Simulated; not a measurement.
A series of calculations on Ge₂H₇SF

## 1. Relaxation

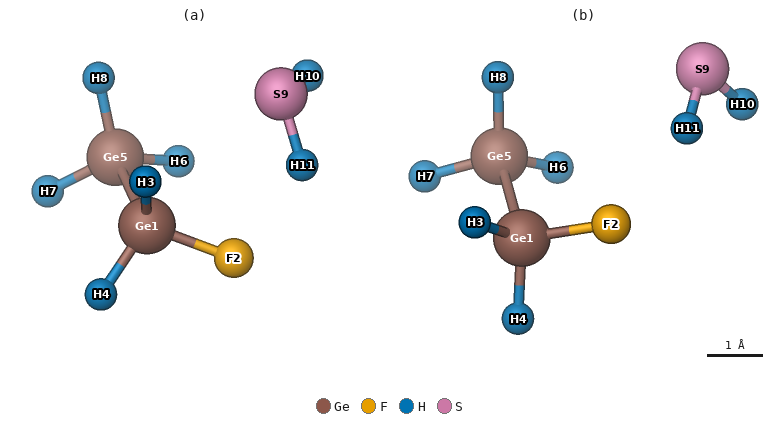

The structure of Ge₂H₇SF before (left) and after (right) a relaxation, at one scale.

Style: ball-and-stick. Shown from a free direction.

The run was meant to prepare an end point of a later path (reaction) calculation, from a guessed geometry; whether the relaxed structure still is that end point isn't judged here.

The calculation used RHF/def2-SVP. Set-up: no spin polarisation; force threshold 0.03 eV/Å; at most 50 steps.

What changed between the two?

Answer. Over 29 accepted moves (32 points after the start) the energy falls by 0.134 eV. The largest force component goes from 1.2 to 0.022 eV/Å. The line search rejected the trial steps at points 5, 19, 30 of the run, counted from 0. The forces were under the threshold at step 10 (counted from 0), but the run went on from there. H3 moves most after the best rigid fit: 1.33 Å. Largest moves by element: H 1.33 Å, S 1.00 Å, F 0.97 Å, Ge 0.35 Å. Near-neighbour distances that change, for instance: Ge1–S9 3.461 → 4.615 Å, S9–H11 1.369 → 1.335 Å, Ge1–F2 1.716 → 1.749 Å, S9–H10 1.340 → 1.335 Å. Among the angles between lasting bonds that change: Ge1–Ge5–H7 109.3° → 107.1°. Among other motions, groups turn about Ge1–Ge5 by about 50°.

Limits of the set-up: Hartree-Fock leaves out electron correlation.

## 2. Relaxation

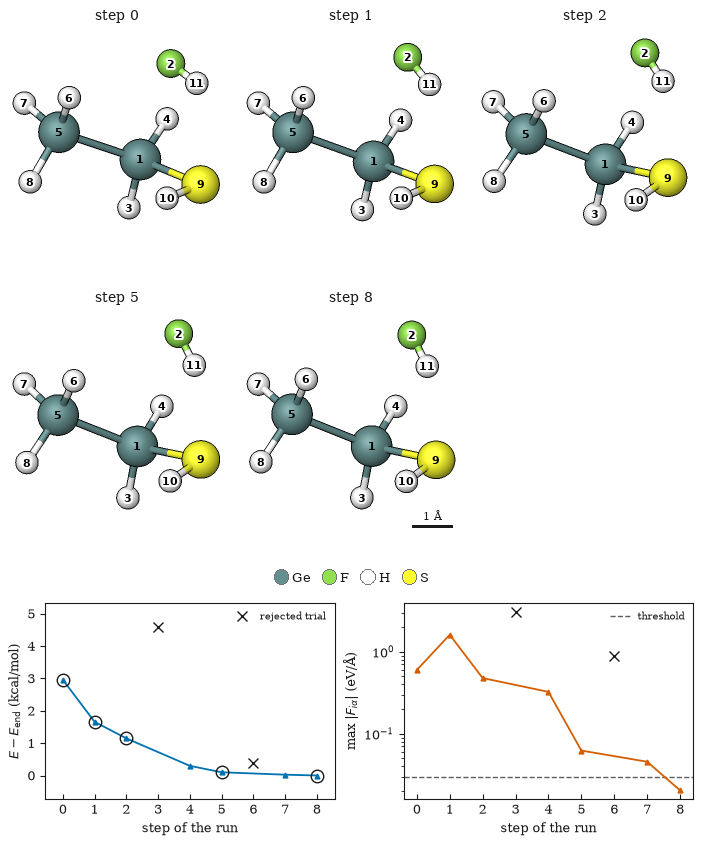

Frames of a relaxation of Ge₂H₇SF, marked on the history of the run. Style: ball-and-stick. Shown at a tilt.

The run was meant to prepare an end point of a later path (reaction) calculation, from a guessed geometry; whether the relaxed structure still is that end point isn't judged here.

Level of theory: RHF/def2-SVP.

The input:
```yaml
crystal:
  periodic: [false, false, false]
  atoms:
    - { symbol: Ge, position_ang: [0.504916, -0.550916, -0.356075] }
    - { symbol: F, position_ang: [-1.117887, -0.489708, 2.04081] }
    - { symbol: H, position_ang: [1.400425, -0.367378, -1.595128] }
    - { symbol: H, position_ang: [0.186605, 0.834628, 0.191652] }
    - { symbol: Ge, position_ang: [-1.416951, -1.941026, -0.979475] }
    - { symbol: H, position_ang: [-2.092501, -2.563291, 0.24303] }
    - { symbol: H, position_ang: [-2.428396, -1.09911, -1.768224] }
    - { symbol: H, position_ang: [-0.902699, -3.068094, -1.889873] }
    - { symbol: S, position_ang: [1.768311, -1.573037, 1.212451] }
    - { symbol: H, position_ang: [1.42347, -2.833462, 0.911573] }
    - { symbol: H, position_ang: [-0.359692, -0.772306, 2.465158] }
basis:
  gaussian: { orbitals: def2-SVP }
hamiltonian:
  xc: hf
relax:
  f_tol: 0.03
  max_steps: 50
```

Run as
```bash
dft run input.yaml --threads 4 --pin off --max-ram 5120MiB --backend cpu --events-out ev --progress --plain --runs-dir out
```

Question: Describe the path.

Answer: After 6 accepted moves (8 points after the start) the energy has fallen by 2.96 kcal/mol. Largest force component: 0.6 eV/Å at the start, 0.02 eV/Å at the end. The line search rejected the trial steps at points 3, 6 of the run, counted from 0. The largest move after the best rigid fit is that of F2, 0.49 Å. Largest moves by element: F 0.49 Å, H 0.25 Å, S 0.19 Å, Ge 0.16 Å. Some distances before and after: Ge1–S9 2.259 → 2.275 Å, Ge1–Ge5 2.452 → 2.460 Å, Ge1–H3 1.540 → 1.533 Å, F2–H11 0.914 → 0.908 Å. Among the angles between lasting bonds that change: H3–Ge1–Ge5 108.6° → 111.7°, H4–Ge1–S9 106.2° → 103.4°, H4–Ge1–Ge5 116.3° → 113.6°. Cost: 10 s on 4 threads of Intel(R) Xeon(R) 6975P-C (Granite Rapids) (shared host), peak memory 0.39 GiB. From step 0 to 1: F2 moves most (0.19 Å), energy −1.30 kcal/mol. From step 1 to 2: H6 moves most (0.20 Å), energy −0.51 kcal/mol. From step 2 to 5: F2 moves most (0.18 Å), energy −1.05 kcal/mol. From step 5 to 8: H10 moves most (0.06 Å), energy −0.10 kcal/mol.

| step | E − E(0), kcal/mol | largest force component, eV/Å | note |
| --- | --- | --- | --- |
| 0 | 0.00 | 0.5993 |  |
| 1 | -1.30 | 1.6106 |  |
| 2 | -1.81 | 0.4778 |  |
| 3 | 1.64 | 3.0787 | rejected |
| 4 | -2.66 | 0.3242 |  |
| 5 | -2.86 | 0.0624 |  |
| 6 | -2.56 | 0.8860 | rejected |
| 7 | -2.93 | 0.0456 |  |
| 8 | -2.96 | 0.0204 |  |

Limits of the set-up: the start holds two separate molecules, 2.6 Å apart at their closest, whose relative position is a soft coordinate and is computed without a dispersion correction; Hartree-Fock leaves out electron correlation.

## 3. Path

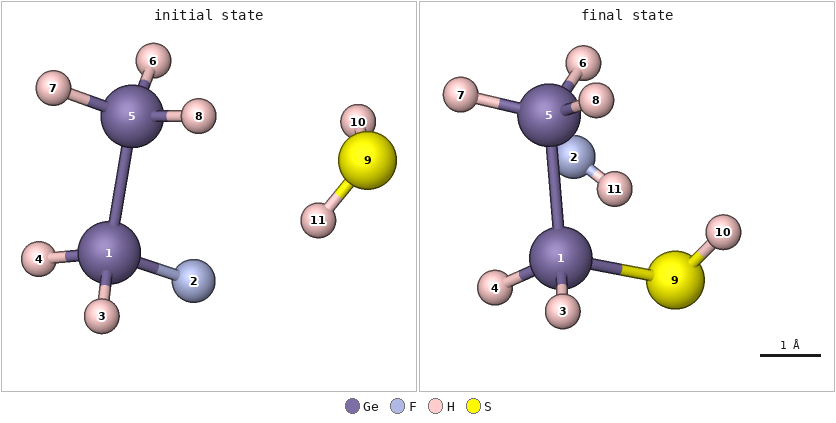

The two relaxed end points of a path for Ge$_{2}$H$_{7}$SF, made up at the start of Ge$_{2}$H$_{5}$F and H2S. The picture is a ball-and-stick view, seen at a tilt.

Level of theory: RHF/def2-SVP.

Settings: 7 movable images; climbing image; force threshold 0.05 eV/Å; iteration limit 60.

Start:
```xyz
11

Ge   -0.2850    0.3785   -0.3198
F     0.5976   -0.0247    1.1348
H     0.7441    1.0414   -1.2397
H    -1.3402    1.3952    0.1250
Ge   -1.2358   -1.7005   -1.2162
H    -2.0537   -2.4052   -0.1323
H    -2.1657   -1.3088   -2.3755
H    -0.1299   -2.6145   -1.7429
S     1.2609   -3.4506    1.7417
H     0.3028   -3.6149    2.6571
H     1.2706   -2.1195    1.8438
```

End:
```xyz
11

Ge    0.5203   -0.4095   -0.3158
F    -1.4423   -1.1449    2.4901
H     1.5454   -0.0788   -1.4073
H     0.0446    0.8864    0.3399
Ge   -1.3108   -1.8065   -1.1802
H    -1.9432   -2.6131   -0.0472
H    -2.3615   -0.9118   -1.8477
H    -0.7337   -2.7669   -2.2307
S     1.6022   -1.4863    1.3704
H     1.6123   -2.7043    0.8211
H    -0.5676   -1.3881    2.4833
```

> Predict the minimum-energy path and its barrier.

The energy climbs by 196.2 kJ/mol to image 5 and then falls by 180.0 kJ/mol, so the end point sits at +16.2 kJ/mol. Breaking: Ge1–F2 (1.75 → 2.07 at the top → 3.50 Å), S9–H11 (1.34 → 1.80 at the top → 2.44 Å). Forming: F2–H11 (2.31 → 1.02 at the top → 0.91 Å), Ge1–S9 (4.62 → 2.82 at the top → 2.27 Å). The band converged in 28 iterations, with a climbing image at the top. At the top, the vibrational analysis gives one imaginary mode (394i cm⁻¹), as a transition state must have.

Energies of the converged images:

```
image  path (Å)  E (kJ/mol)
    0      0.00         0.0
    1      0.80         0.6
    2      1.59         1.2
    3      2.39         3.7
    4      3.18        43.6
    5      3.98       196.2
    6      5.58        36.1
    7      7.19        19.5
    8      8.79        16.2
```

The geometry at the top of the path:

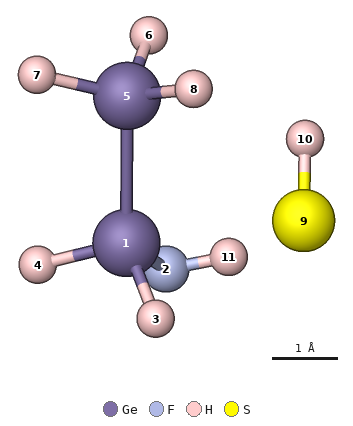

Limits of the set-up: the start holds two separate molecules, 2.3 Å apart at their closest, whose relative position is a soft coordinate and is computed without a dispersion correction; Hartree-Fock leaves out electron correlation.

Cost: 3.3 min on 4 threads of Intel(R) Xeon(R) 6975P-C (Granite Rapids), with other jobs on the host, peak memory 0.41 GiB.
